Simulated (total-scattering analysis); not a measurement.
# Liquid Zr: g(r) and the number of neighbours

1000 atoms of liquid Zr at 2520 K were simulated by classical molecular dynamics, EAM Zr potential (Mendelev and Ackland, Philos. Mag. Lett. 87, 349 (2007)). The density is 5.92 g/cm³. All curves are averages over 8.4 ps. How it was made: 1000 atoms placed at random at 6.06 g/cm³, melted at 2870 K for 8 ps, cooled at 50 K/ps.

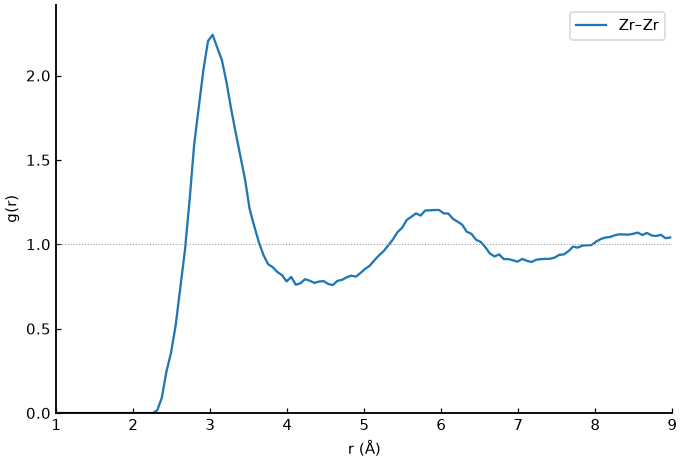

The Zr–Zr curve has its first peak at 3.01 Å and its first minimum at 4.58 Å. Counting up to there gives 14.67 Zr atoms around each Zr. g(r) doesn't fall to zero there (it stays at 0.77), so the count depends somewhat on where the shell is taken to end. Far out g(r) tends to 1, the average density: there is no long-range order.

Measured cost: 1.9 min on 1 thread of Arm Neoverse V1, shared host (LAMMPS, dynamics of 50277 steps in all, Zr, 1000 atoms).
